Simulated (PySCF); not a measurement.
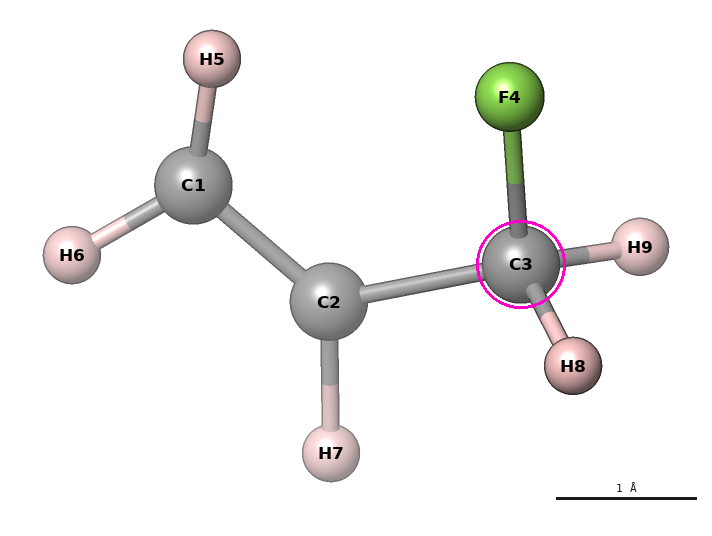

Orthographic view. Distant atoms are faded towards the background colour. Geometry: a frame of a GFN2-xTB molecular-dynamics simulation, not a minimum.

Which atoms are bonded to the circled atom?

The circled atom is C3; it is bonded to C2, F4, H8, H9.

Of C3 and H8, which is nearer the viewer?

H8; the bond to C3 points away from the viewer, so it looks shorter than its 1.10 Å.

What is the shortest path along bonds from the circled atom to H5?

C3–C2–C1–H5, 3 bonds; through space the two are 2.67 Å apart.

Which atom is farthest from the viewer?

H7, 0.9 Å behind the mean position.

The PBE0/pcSseg-1 NMR shielding run behind this (9 atoms in its input) took 9.8 s on one thread (processor not recorded).
